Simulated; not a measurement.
**armchair SiC nanoribbon (N = 3, H edges): bands under strain**

Wanted: the relaxed geometry and the bands of the armchair SiC nanoribbon (N = 3, H edges).

Main program and level: unnamed code; DFT PBE, plane waves, PAW; relaxation of a wire's period, in the first sound run; inputs show where later runs differ.

**1. The starting structure**

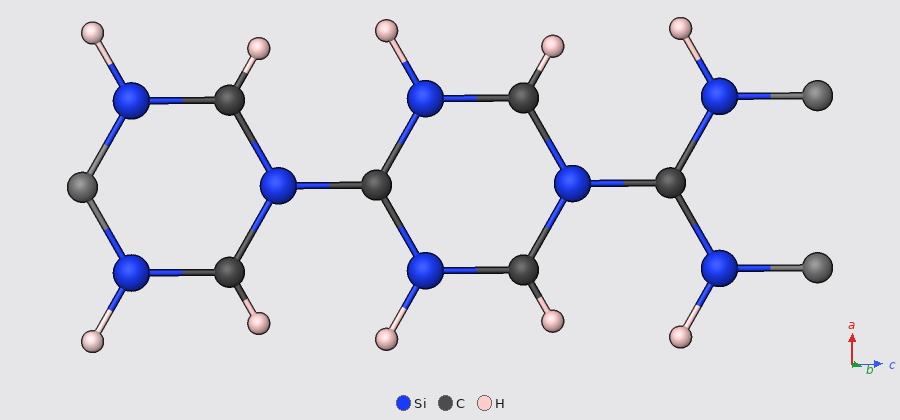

The starting structure, seen from the side, with the c axis across the page (silicon blue, carbon dark grey, hydrogen pink). 1×1×2 cells are drawn. Some periodic images of atoms are drawn too.

The cell holds 10 atoms: 3 Si, 3 C and 4 H. Its edges and angles: a = 12.560 Å, b = 7.000 Å, c = 5.370 Å, α = 90.0°, β = 90.0°, γ = 90.0°. Vacuum lies along a and b. The structure's axis is c.

As a file:

```cif
data_structure
_symmetry_space_group_name_H-M 'P 1'
_symmetry_Int_Tables_number 1
_cell_length_a 12.5600
_cell_length_b 7.0000
_cell_length_c 5.3700
_cell_angle_alpha 90.000
_cell_angle_beta 90.000
_cell_angle_gamma 90.000
_cell_volume 472.13
loop_
_atom_site_label
_atom_site_type_symbol
_atom_site_fract_x
_atom_site_fract_y
_atom_site_fract_z
_atom_site_occupancy
Si1 Si 0.37657 0.50000 0.00000 1
Si2 Si 0.62342 0.50000 0.00000 1
C3 C 0.37657 0.50000 0.33333 1
C4 C 0.62342 0.50000 0.33333 1
H5 H 0.30280 0.50000 0.43296 1
H6 H 0.69720 0.50000 0.43296 1
Si7 Si 0.50000 0.50000 0.50000 1
C8 C 0.50000 0.50000 0.83333 1
H9 H 0.27866 0.50000 0.86778 1
H10 H 0.72133 0.50000 0.86778 1
```

**2. Relaxing the period**

Band widths follow the bond lengths, so the wire is relaxed first. The atoms and the third cell vector are free; the box across stays fixed as vacuum. A Fermi-Dirac smearing is set since the result may be a metal. The pressure printed is a third of the stress's trace over the whole box, vacuum included; only the stress along the axis is relaxed.

File input.yaml:

```yaml
crystal:
  lattice:
    - [12.56, 0.0, 0.0]
    - [0.0, 7.0, 0.0]
    - [0.0, 0.0, 5.37]
  atoms:
    - { symbol: Si, position: [0.376572936, 0.5, 0.0] }
    - { symbol: Si, position: [0.623417756, 0.5, 0.0] }
    - { symbol: C, position: [0.376572936, 0.5, 0.333333333] }
    - { symbol: C, position: [0.623417756, 0.5, 0.333333333] }
    - { symbol: H, position: [0.302795294, 0.5, 0.432960894] }
    - { symbol: H, position: [0.697195398, 0.5, 0.432960894] }
    - { symbol: Si, position: [0.499995346, 0.5, 0.5] }
    - { symbol: C, position: [0.499995346, 0.5, 0.833333333] }
    - { symbol: H, position: [0.27866242, 0.5, 0.867783985] }
    - { symbol: H, position: [0.721328272, 0.5, 0.867783985] }
kpoints:
  mp_grid: { grid: [1, 1, 15] }
scf:
  occupations: { method: fermi_dirac, width: 0.05 }
hamiltonian:
  xc: pbe
relax:
  cell: { fix: [a, b, alpha, beta, gamma] }
  max_steps: 45
  f_tol: 0.03
```

On the command line:

```
$ dft run input.yaml --threads 4 --pin off --max-ram 16384MiB --backend cpu --events-out ev --progress --plain --runs-dir out
```

Numbers of over 12 decimals in the logs are rounded to 6 here.

The log of the run:

```text
Engine: dft, aarch64-unknown-linux-gnu
Pseudopotentials: kind: paw
Pseudopotential: Si, paw, valence charge 4, recommended cutoff 420 eV (normal), Si.paw
Pseudopotential: C, paw, valence charge 4, recommended cutoff 420 eV (normal), C.paw
Pseudopotential: H, paw, valence charge 1, recommended cutoff 420 eV (normal), H.paw
Functional definition: PBE
  parameter kappa = 0.804
  parameter beta = 0.066725
  exchange = pbe_x(kappa = kappa, mu = beta*pi^2/3)
  correlation = pbe_c(beta = beta)
Crystal: 10 atoms, lattice volume = 472.130 Å³
Basis set: ecut = 420 eV, 9203 PW (Γ), exchange–correlation on 180×96×72 points (8 copies of the dense FFT grid, shifted against one another)
Bands: 24, of which v1, the nominal top of the filled ones, is band 14 counted from 1 (13 counted from 0)
Symmetry: 4 space group operations
Space group: Pmm2 (ITA 25), of the structure as read, at distance tolerance 7.8e-5 Å
k-points: 8 of 15 (time reversal used)
Non-local potential: Si, projectors of the file, l = 0: 2, l = 1: 2, l = 2: 2
Non-local potential: C, projectors of the file, l = 0: 2, l = 1: 2, l = 2: 1
Non-local potential: H, projectors of the file, l = 0: 2, l = 1: 1
PAW form: soft (Blöchl's): semilocal exchange-correlation on the pseudo side does not see the compensation charge
PAW one-centre angular grid: Si, 110 points (default); XC on 64 Gauss nodes
PAW one-centre angular grid: C, 110 points (default); XC on 64 Gauss nodes
PAW one-centre angular grid: H, 110 points (default); XC on 64 Gauss nodes
Initial density: superposition of atomic densities (neutral atoms: chi_scale 0, normalization atom), corrected by the library's trained network
Initial wavefunctions: pseudopotential atomic-orbital guess
Functional: x = pbe(κ = 0.804, μ = 0.219515), c = pbe(β = 0.066725)
SCF iter   1: F=—  HF=-2720.753707 eV  |F-HF|=—  |Δ(HF+E_count)|=         —  Δρ=2.03e-3  dr2=2.42e-2  ethr=1.77e-3  ⟨swp⟩=9.1  Hψ=1362  notcnv=0  defer=5
preconditioner: auto → Resta (q_TF=auto, 1.704 Å⁻¹)  ε∞=1.8  [insulator: Δε(μ)=2.285 eV  Ē_g=10.134 eV  σ=0.050 eV  W_gap=1.00  n_scr=38 (ndim 8)  ℏωp=9.0 eV  f_vac=0.629  D(μ)=0.00/eV (n_scr^D=0)  ε∞_Penn≈1.8  vacuum switching on, ρ_ref=7.4e-3 e/Å³]
SCF iter   2: F=—  HF=-2720.765943 eV  |F-HF|=—  |Δ(HF+E_count)|=   1.22e-2  Δρ=9.42e-4  dr2=5.39e-3  ethr=8.64e-5  ⟨swp⟩=2.5  Hψ=375  notcnv=0  defer=35
SCF iter   3: F=—  HF=-2720.770141 eV  |F-HF|=—  |Δ(HF+E_count)|=   4.20e-3  Δρ=5.32e-4  dr2=1.56e-3  ethr=1.92e-5  ⟨swp⟩=2.6  Hψ=310  notcnv=0  defer=35
SCF iter   4: F=—  HF=-2720.771079 eV  |F-HF|=—  |Δ(HF+E_count)|=   9.38e-4  Δρ=9.13e-5  dr2=4.75e-5  ethr=5.59e-6  ⟨swp⟩=2.9  Hψ=314  notcnv=0  defer=35
SCF iter   5: F=—  HF=-2720.771418 eV  |F-HF|=—  |Δ(HF+E_count)|=   3.39e-4  Δρ=3.28e-5  dr2=5.31e-6  ethr=1.70e-7  ⟨swp⟩=2.0  Hψ=289  notcnv=0  defer=35
SCF iter   6: F=—  HF=-2720.771426 eV  |F-HF|=—  |Δ(HF+E_count)|=   8.19e-6  Δρ=1.24e-5  dr2=1.15e-6  ethr=1.90e-8  ⟨swp⟩=2.0  Hψ=265  notcnv=0  defer=35
SCF iter   7: F=—  HF=-2720.771426 eV  |F-HF|=—  |Δ(HF+E_count)|=   5.63e-7  Δρ=6.09e-6  dr2=2.51e-7  ethr=4.10e-9  ⟨swp⟩=2.1  Hψ=262  notcnv=0  defer=35
SCF iter   8: F=-2720.771427 eV  HF=-2720.771426 eV  |F-HF|=1.18e-8  |Δ(HF+E_count)|=   2.60e-8  Δρ=1.37e-6  dr2=7.09e-9  ethr=3.57e-10  ⟨swp⟩=5.0  Hψ=615  notcnv=0
SCF 1 converged in 8 iterations: F = -2720.771427 eV  dr2 = 7.09e-9
  greatest PAW one-centre occupation: 0.652 electrons in one spin orbital (limit 2), on the C atom at site 3 (counted from 0), in its partial waves of l = 0
relax step   1: F+E_penalty+E_count = -2720.77142651 eV  Δ(F+E_penalty+E_count) = +0.000e0 eV  max|allowed force component| = 1.907e0 eV/Å  Δτ_max = 0.0000 Å  P = +0.203 GPa  Ω = 472.130 Å³  fix = [a, b, alpha, beta, gamma]  reactions: a +0.621, b +0.232 GPa  (8 SCF iters, dr2 threshold 1.00e-7 eV, accepted)
Crystal: 10 atoms, lattice volume = 476.411 Å³
Basis set: ecut = 420 eV, 9305 PW (Γ), exchange–correlation on 180×96×72 points (8 copies of the dense FFT grid, shifted against one another)
Initial density: handed on by an earlier stage of this run
Initial wavefunctions: those handed on with the density
iter 1 solved again at ethr=9.28e-5 eV; its pass at ethr=3.10e-3 eV (dr2=2.60e-2 eV) is discarded
SCF iter   1: F=—  HF=-2720.950082 eV  |F-HF|=—  |Δ(HF+E_count)|=         —  Δρ=2.83e-3  dr2=2.64e-2  ethr=9.28e-5  ⟨swp⟩=2.4  Hψ=1258  notcnv=0
preconditioner: auto → Resta (q_TF=auto, 1.701 Å⁻¹)  ε∞=1.8  [insulator: Δε(μ)=2.354 eV  Ē_g=10.121 eV  σ=0.050 eV  W_gap=1.00  n_scr=38 (ndim 8)  ℏωp=9.0 eV  f_vac=0.631  D(μ)=0.00/eV (n_scr^D=0)  ε∞_Penn≈1.8  vacuum switching on, ρ_ref=7.4e-3 e/Å³]
SCF iter   2: F=—  HF=-2720.944600 eV  |F-HF|=—  |Δ(HF+E_count)|=   5.48e-3  Δρ=1.25e-3  dr2=4.68e-3  ethr=9.28e-5  ⟨swp⟩=2.6  Hψ=283  notcnv=0
SCF iter   3: F=—  HF=-2720.944156 eV  |F-HF|=—  |Δ(HF+E_count)|=   4.44e-4  Δρ=3.26e-4  dr2=5.89e-4  ethr=1.67e-5  ⟨swp⟩=2.6  Hψ=309  notcnv=0
SCF iter   4: F=—  HF=-2720.944436 eV  |F-HF|=—  |Δ(HF+E_count)|=   2.80e-4  Δρ=1.25e-4  dr2=1.03e-4  ethr=2.10e-6  ⟨swp⟩=2.0  Hψ=287  notcnv=0
SCF iter   5: F=—  HF=-2720.944422 eV  |F-HF|=—  |Δ(HF+E_count)|=   1.37e-5  Δρ=3.25e-5  dr2=4.38e-6  ethr=3.68e-7  ⟨swp⟩=2.1  Hψ=260  notcnv=0
SCF iter   6: F=—  HF=-2720.944424 eV  |F-HF|=—  |Δ(HF+E_count)|=   1.92e-6  Δρ=1.39e-5  dr2=1.13e-6  ethr=3.57e-9  ⟨swp⟩=5.6  Hψ=639  notcnv=0
SCF iter   7: F=-2720.944424 eV  HF=-2720.944424 eV  |F-HF|=2.80e-8  |Δ(HF+E_count)|=   3.14e-8  Δρ=3.64e-6  dr2=5.20e-8  ethr=3.57e-9  ⟨swp⟩=5.0  Hψ=606  notcnv=0
SCF 2 converged in 7 iterations: F = -2720.944424 eV  dr2 = 5.20e-8
  greatest PAW one-centre occupation: 0.653 electrons in one spin orbital (limit 2), on the C atom at site 3 (counted from 0), in its partial waves of l = 0
relax step   2: F+E_penalty+E_count = -2720.94442428 eV  Δ(F+E_penalty+E_count) = -1.730e-1 eV  max|allowed force component| = 7.861e-1 eV/Å  Δτ_max = 0.0435 Å  P = +0.044 GPa  Ω = 476.411 Å³  energy of the carried Pulay correction = -1.452e-3 eV  fix = [a, b, alpha, beta, gamma]  reactions: a +0.199, b +0.221 GPa  (7 SCF iters, dr2 threshold 1.00e-6 eV, accepted)
Crystal: 10 atoms, lattice volume = 478.333 Å³
Basis set: ecut = 420 eV, 9321 PW (Γ), exchange–correlation on 180×96×72 points (8 copies of the dense FFT grid, shifted against one another)
iter 1 solved again at ethr=5.88e-5 eV; its pass at ethr=3.10e-3 eV (dr2=1.65e-2 eV) is discarded
SCF iter   1: F=—  HF=-2720.979057 eV  |F-HF|=—  |Δ(HF+E_count)|=         —  Δρ=2.18e-3  dr2=1.76e-2  ethr=5.88e-5  ⟨swp⟩=2.5  Hψ=1077  notcnv=0
preconditioner: auto → Resta (q_TF=auto, 1.700 Å⁻¹)  ε∞=1.8  [insulator: Δε(μ)=2.400 eV  Ē_g=10.156 eV  σ=0.050 eV  W_gap=1.00  n_scr=38 (ndim 8)  ℏωp=9.0 eV  f_vac=0.630  D(μ)=0.00/eV (n_scr^D=0)  ε∞_Penn≈1.8  vacuum switching on, ρ_ref=7.5e-3 e/Å³]
SCF iter   2: F=—  HF=-2720.975276 eV  |F-HF|=—  |Δ(HF+E_count)|=   3.78e-3  Δρ=8.92e-4  dr2=2.67e-3  ethr=5.88e-5  ⟨swp⟩=2.1  Hψ=273  notcnv=0
SCF iter   3: F=—  HF=-2720.975110 eV  |F-HF|=—  |Δ(HF+E_count)|=   1.66e-4  Δρ=4.39e-4  dr2=8.62e-4  ethr=9.54e-6  ⟨swp⟩=2.0  Hψ=290  notcnv=0
SCF iter   4: F=—  HF=-2720.975331 eV  |F-HF|=—  |Δ(HF+E_count)|=   2.21e-4  Δρ=1.17e-4  dr2=5.42e-5  ethr=3.08e-6  ⟨swp⟩=2.1  Hψ=275  notcnv=0
SCF iter   5: F=—  HF=-2720.975334 eV  |F-HF|=—  |Δ(HF+E_count)|=   2.28e-6  Δρ=2.42e-5  dr2=2.57e-6  ethr=1.94e-7  ⟨swp⟩=2.2  Hψ=288  notcnv=0
SCF iter   6: F=-2720.975334 eV  HF=-2720.975334 eV  |F-HF|=1.91e-7  |Δ(HF+E_count)|=   9.12e-7  Δρ=1.01e-5  dr2=5.64e-7  ethr=3.57e-9  ⟨swp⟩=5.5  Hψ=654  notcnv=0
SCF 3 converged in 6 iterations: F = -2720.975334 eV  dr2 = 5.64e-7
  greatest PAW one-centre occupation: 0.654 electrons in one spin orbital (limit 2), on the C atom at site 3 (counted from 0), in its partial waves of l = 0
relax step   3: F+E_penalty+E_count = -2720.97533423 eV  Δ(F+E_penalty+E_count) = -3.091e-2 eV  max|allowed force component| = 7.345e-2 eV/Å  Δτ_max = 0.0257 Å  P = +0.108 GPa  Ω = 478.333 Å³  energy of the carried Pulay correction = -2.100e-3 eV  fix = [a, b, alpha, beta, gamma]  reactions: a +0.056, b +0.214 GPa  (6 SCF iters, dr2 threshold 1.00e-6 eV, accepted)
[...]
relax step   4: F+E_penalty+E_count = -2720.97584425 eV  Δ(F+E_penalty+E_count) = -5.100e-4 eV  max|allowed force component| = 1.430e-2 eV/Å  Δτ_max = 0.0043 Å  P = +0.073 GPa  Ω = 478.401 Å³  energy of the carried Pulay correction = -2.123e-3 eV  fix = [a, b, alpha, beta, gamma]  reactions: a +0.004, b +0.214 GPa  (5 SCF iters, dr2 threshold 3.37e-7 eV, accepted)
Basis set: ecut = 420 eV, 9321 PW (Γ), exchange–correlation on 180×96×80 points (8 copies of the dense FFT grid, shifted against one another)
Initial wavefunctions: pseudopotential atomic-orbital guess (no wavefunctions were taken with the density)
iter 1 solved again at ethr=2.78e-6 eV; its pass at ethr=3.10e-3 eV (dr2=7.78e-4 eV) is discarded
SCF iter   1: F=—  HF=-2720.976919 eV  |F-HF|=—  |Δ(HF+E_count)|=         —  Δρ=5.45e-5  dr2=8.67e-7  ethr=2.78e-6  ⟨swp⟩=3.0  Hψ=1850  notcnv=0
eigensolver tolerance schedule: the retry pair's looser diagonalisation over-reported the residual by 895.90 of it (diagonalisation noise at 4.08 of the residual, at the tolerance the schedule requests for it); recorded, not acted on — ethr = c·dr2/N_el stays at c = 1.0e-1
preconditioner: auto → Resta (q_TF=auto, 1.700 Å⁻¹)  ε∞=1.8  [insulator: Δε(μ)=2.397 eV  Ē_g=10.151 eV  σ=0.050 eV  W_gap=1.00  n_scr=38 (ndim 8)  ℏωp=9.0 eV  f_vac=0.629  D(μ)=0.00/eV (n_scr^D=0)  ε∞_Penn≈1.8  vacuum switching on, ρ_ref=7.5e-3 e/Å³]
SCF iter   2: F=—  HF=-2720.977706 eV  |F-HF|=—  |Δ(HF+E_count)|=   7.87e-4  Δρ=2.72e-5  dr2=1.93e-7  ethr=3.10e-9  ⟨swp⟩=3.1  Hψ=375  notcnv=0
SCF iter   3: F=—  HF=-2720.978062 eV  |F-HF|=—  |Δ(HF+E_count)|=   3.55e-4  Δρ=3.43e-6  dr2=1.12e-8  ethr=6.90e-10  ⟨swp⟩=2.0  Hψ=304  notcnv=0
SCF iter   4: F=—  HF=-2720.978071 eV  |F-HF|=—  |Δ(HF+E_count)|=   9.57e-6  Δρ=5.95e-7  dr2=1.02e-9  ethr=4.00e-11  ⟨swp⟩=2.0  Hψ=304  notcnv=0
SCF iter   5: F=—  HF=-2720.978071 eV  |F-HF|=—  |Δ(HF+E_count)|=   2.72e-7  Δρ=2.63e-7  dr2=5.17e-10  ethr=3.65e-12  ⟨swp⟩=2.0  Hψ=303  notcnv=0
SCF iter   6: F=-2720.978071 eV  HF=-2720.978071 eV  |F-HF|=4.97e-10  |Δ(HF+E_count)|=  2.20e-10  Δρ=8.12e-8  dr2=3.95e-11  ethr=1.00e-12  ⟨swp⟩=3.6  Hψ=763  notcnv=0
SCF 5 converged in 6 iterations: F = -2720.978071 eV  dr2 = 3.95e-11
relax step   5: F+E_penalty+E_count = -2720.97807150 eV  Δ(F+E_penalty+E_count) = -2.227e-3 eV  max|allowed force component| = 1.518e-2 eV/Å  Δτ_max = 0.0000 Å  P = +0.077 GPa  Ω = 478.401 Å³  fix = [a, b, alpha, beta, gamma]  reactions: a +0.004, b +0.217 GPa  stress off target by 9.95e-3 GPa on what of the cell is left free  SCF on the basis re-selected at this cell (its energy is not comparable with the rows above)  (6 SCF iters)
basis re-selected at this cell: Δ(F+E_penalty+E_count) = -2.227e-3 eV, ΔP = +0.004 GPa vs the last step (what re-selecting the basis moved, of the pressure what is left beyond the Pulay correction that the steps carried, after the strain that the cell walked since its last selection, with what the two solves' SCF thresholds leave and, on support functions, any second-order correction that the steps lacked; it is no measure of the basis error at this ecutwfc). The dense FFT grid was sized anew with the basis: this SCF ran on 90×48×40 points, the steps before it on 90×48×36, so part of this shift can come from that change (see relax.cell in the input reference). [rest of the remark cut]
SCF converged after 6 iterations
Free energy (F): -2720.978071 eV
Harris-Foulkes:  -2720.978071 eV  (|F-HF|=4.97e-10)
Internal energy: -2720.978071 eV  (E = F + TS)
E sigma→0 (E₀):  -2720.978071 eV
Fermi energy:    -1.754034 eV
--- Per-component energies (eV) ---
  E_band       = -234.939700
  E_kinetic    = 445.427040
  E_local      = -2917.643168  (includes V_loc(G=0)·N_el)
  E_nonlocal   = 165.532935
  E_hartree    = 1232.140122
  E_xc         = -343.900462
  E_vxc        = -362.307191  (∫ρ·V_xc dr)
  E_paw        = -1838.446297  (= ΣΔE_a)
  E_vpaw       = -30.224522  (= ΣTr[D̂ρ^β])
  E_aug_tail   = -0.005072  (compensation charges beyond the density's cutoff)
  E_ewald      = 535.916832
  E_smearing   = -0.000000  (= −TS)
  E_closure    = -0.000000  (closes the sum)
  Σ components = -2720.978071   (vs F -2720.978071, Δ=0.00e0)
--- Forces (eV/Å), atoms counted from 1 ---
  atom   1  Si    -0.00329618    -0.00000000    -0.00424805
  atom   2  Si     0.00329618    -0.00000000    -0.00424805
  atom   3  C      0.00916357    -0.00000000     0.01518448
  atom   4  C     -0.00916357    -0.00000000     0.01518448
  atom   5  H     -0.00596148    -0.00000000    -0.01112683
  atom   6  H      0.00596148    -0.00000000    -0.01112683
  atom   7  Si     0.00000000    -0.00000000    -0.01269940
  atom   8  C     -0.00000000     0.00000000     0.00744910
  atom   9  H      0.00071406    -0.00000000     0.00281497
  atom  10  H     -0.00071406    -0.00000000     0.00281497
  max |Σ_I F_I| component: 1.14e-6 eV/Å
--- Stress (GPa, compression-positive) ---
        0.003881      -0.000000      -0.000000
       -0.000000       0.217081       0.000000
       -0.000000       0.000000       0.009949
  P = ⅓ Tr σ = 0.0770 GPa (0.770 kbar)
--- Relaxed structure (4 steps of the walk, 4 accepted, 1 SCFs on fresh bases) ---
  F+E_penalty+E_count = -2720.97807150 eV   max|allowed force component| = 1.518e-2 eV/Å   (the final SCF, on the basis selected at the relaxed cell)
  cell:  # Å, volume = 478.4011 Å³
    - [12.56, 0.0, 0.0]
    - [0.0, 7.0, 0.0]
    - [0.0, 0.0, 5.441323]
  atoms:
    - { symbol: Si, position: [0.380727, 0.500000, 0.00831577] }
    - { symbol: Si, position: [0.619264, 0.500000, 0.00831577] }
    - { symbol: C, position: [0.379004, 0.500000, 0.329537] }
    - { symbol: C, position: [0.620987, 0.500000, 0.329537] }
    - { symbol: H, position: [0.302279, 0.500000, 0.423701] }
    - { symbol: H, position: [0.697712, 0.500000, 0.423701] }
    - { symbol: Si, position: [0.499995, 0.500000, 0.499845] }
    - { symbol: C, position: [0.499995, 0.500000, 0.831282] }
    - { symbol: H, position: [0.277300, 0.500000, 0.873627] }
    - { symbol: H, position: [0.722691, 0.500000, 0.873627] }
```

Run time: 12 s. Hardware: 4 threads of Arm Neoverse V1, shared host; peak memory 0.68 GiB; 43 s of CPU time.

Relaxation path:

```csv
step,energy less that of the first step (eV),largest force component (eV/Å),pressure (GPa),volume (Å³)
1,0.0000,1.9068,0.20,472.13
2,-0.1730,0.7861,0.04,476.41
3,-0.2039,0.0735,0.11,478.33
4,-0.2044,0.0143,0.07,478.40
5*,-0.2066,0.0152,0.08,478.40
```

Relaxation steps marked * repeat the geometry before them on a plane-wave basis chosen anew for their cell, so energy and pressure can jump there.

The run keeps the 4 symmetry operations that it works with, so distortions that break them were not tested.

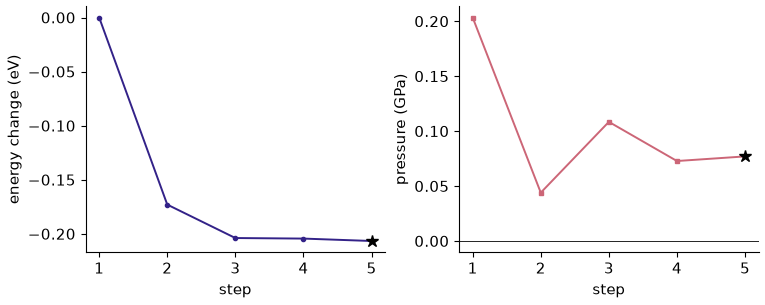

Energy and pressure along the relaxation. Stars mark steps on a basis chosen anew.

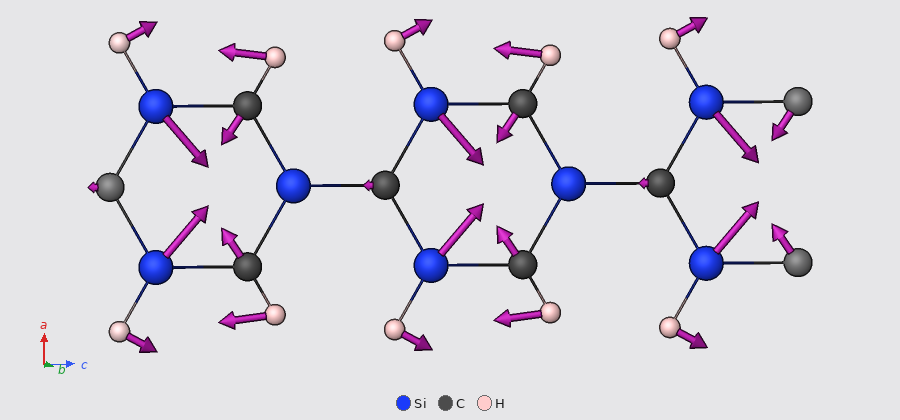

Displacements in the relaxation, exaggerated, measured against the changing cell; the longest in the cell stands for 0.07 Å. 1×1×2 cells are drawn. Some periodic images of atoms are drawn too.

| cell as run | before | after | change |
| --- | --- | --- | --- |
| c (Å) | 5.370 | 5.441 | +1.3 % |

The atoms that moved most (Å, along periodic axes as changes of fractional coordinates times the final cell, across vacuum about the mean position):

```
atom      dx     dy      dz  length
 Si2  -0.052  0.000   0.045   0.069
 Si1   0.052  0.000   0.045   0.069
  H5  -0.006  0.000  -0.050   0.051
  H6   0.006  0.000  -0.050   0.051
  C4  -0.031  0.000  -0.021   0.037
  C3   0.031  0.000  -0.021   0.037
  H9  -0.017  0.000   0.032   0.036
 H10   0.017  0.000   0.032   0.036
```

The relaxed structure:

```cif
data_structure
_symmetry_space_group_name_H-M 'P 1'
_symmetry_Int_Tables_number 1
_cell_length_a 12.5600
_cell_length_b 7.0000
_cell_length_c 5.4413
_cell_angle_alpha 90.000
_cell_angle_beta 90.000
_cell_angle_gamma 90.000
_cell_volume 478.40
loop_
_atom_site_label
_atom_site_type_symbol
_atom_site_fract_x
_atom_site_fract_y
_atom_site_fract_z
_atom_site_occupancy
Si1 Si 0.38073 0.50000 0.00832 1
Si2 Si 0.61926 0.50000 0.00832 1
C3 C 0.37900 0.50000 0.32954 1
C4 C 0.62099 0.50000 0.32954 1
H5 H 0.30228 0.50000 0.42370 1
H6 H 0.69771 0.50000 0.42370 1
Si7 Si 0.50000 0.50000 0.49985 1
C8 C 0.50000 0.50000 0.83128 1
H9 H 0.27730 0.50000 0.87363 1
H10 H 0.72269 0.50000 0.87363 1
```

Numbers from this step:

```
cell length along the wire : 5.441 Å
```

The cell's length comes to 5.441 Å with spin left out.

(Part 1 of 3 ends here.)

[Logs are printed without paths, hosts, clocks, repeated set-up lines and the standing remarks that a program may print on its own settings, such as how far it seeks lower states.]

[Hosts, paths, dates, database ids (printed as entryN), source tags and the programs' standing remarks are cut or masked in the printed files.]
